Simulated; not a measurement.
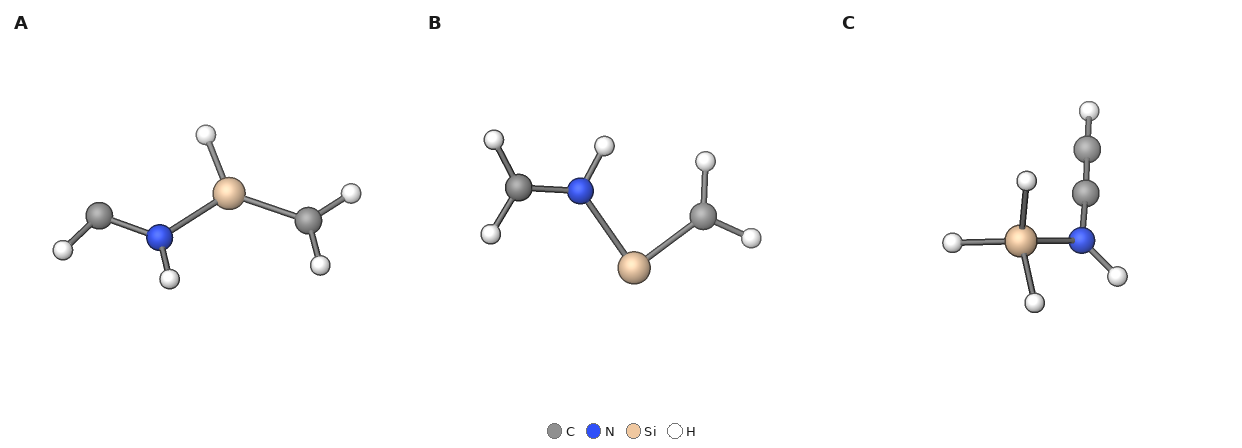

3 stationary structures of one formula. Geometries: PBE-D4/def2-SVP. Electronic energies: PBE-D4/def2-SVP, without zero-point energy. No frequency run is at hand to confirm each as a minimum. Each is one conformer, not always the lowest.

Which is lowest in energy, and by how much?

Answer. C is lowest; B lies 6.0 kcal/mol above it, A lies 37.6 kcal/mol above it.

Cost: 3 timed runs behind this (inputs of 9 atoms) took 17 to 26 s of wall time each, on 2 threads of Arm Neoverse V1. The hosts were shared with other jobs. The program was a development build.
